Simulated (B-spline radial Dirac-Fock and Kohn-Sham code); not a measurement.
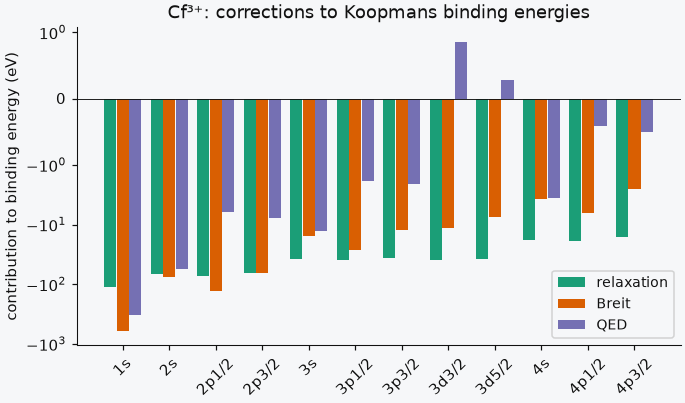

Bars give the relaxation, Breit and QED contributions (eV) to the binding energies of the deepest subshells, counted from the Koopmans value, on an axis that is logarithmic beyond ±1 eV. System: Cf³⁺ ([Rn] 5f7 6d2), which is not the ground configuration. The calculation used Dirac–Fock ΔSCF (average of configuration, Fermi nucleus, Breit and QED terms, no correlation) (a B-spline radial atomic code). Open shells are averaged over j.

Q: For which subshell is the relaxation energy largest in size?

A: 1s, −111 eV.

Q: How does the QED term of 2p1/2 compare with that of 1s?

A: −6.2 eV against −322 eV; the QED terms are weighted to the region near the nucleus, where s electrons have the most density.
